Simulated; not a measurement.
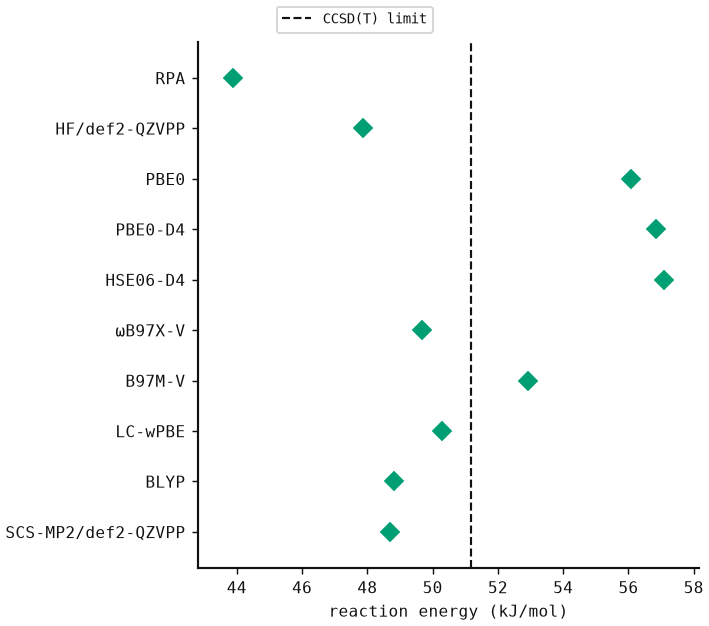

Electronic reaction energy of Ge₂H₆S ([GeH3][S][GeH3]) + C₂H₇N (CCN) → C₂H₉GeN (CC[NH][GeH3]) + GeH₄S ([SH][GeH3]) (SMILES in brackets) at several levels (functionals in def2-TZVPP unless a basis is named), isolated molecules at PBE0-D4 triple-zeta geometries, minima by their frequencies, no zero-point or thermal terms. The line is frozen-core CCSD(T) at the basis limit (MP2 extrapolated from triple and quadruple zeta, plus CCSD(T) less MP2 in a smaller set). RPA holds a correlation term that converges slowly with the basis, so part of the distance to the limit is basis error. No dispersion term is added to PBE0, LC-wPBE and BLYP. The distance of SCS-MP2/def2-QZVPP to the limit includes basis error.

**What do zero-point energy and temperature add?**

Zero-point change −9.0 kJ/mol; at 298.15 K and 1 bar the CCSD(T) limit plus thermal terms gives an enthalpy of reaction of 42.0 and a free energy of 42.5 kJ/mol (harmonic PBE0-D4 modes, ideal gas).

**Give the values.**

```
             level  kJ/mol  less CCSD(T) limit
               RPA    43.9                −7.3
     HF/def2-QZVPP    47.9                −3.3
              PBE0    56.1                 4.9
           PBE0-D4    56.9                 5.7
          HSE06-D4    57.1                 5.9
           ωB97X-V    49.7                −1.5
            B97M-V    52.9                 1.8
           LC-wPBE    50.3                −0.9
              BLYP    48.8                −2.3
SCS-MP2/def2-QZVPP    48.7                −2.5
     CCSD(T) limit    51.2                 0.0
```

Known limits of this run: no scalar relativity up to krypton; outer-core shells are correlated without core-valence functions, which makes the correlated values less sure; one conformer of each flexible molecule.
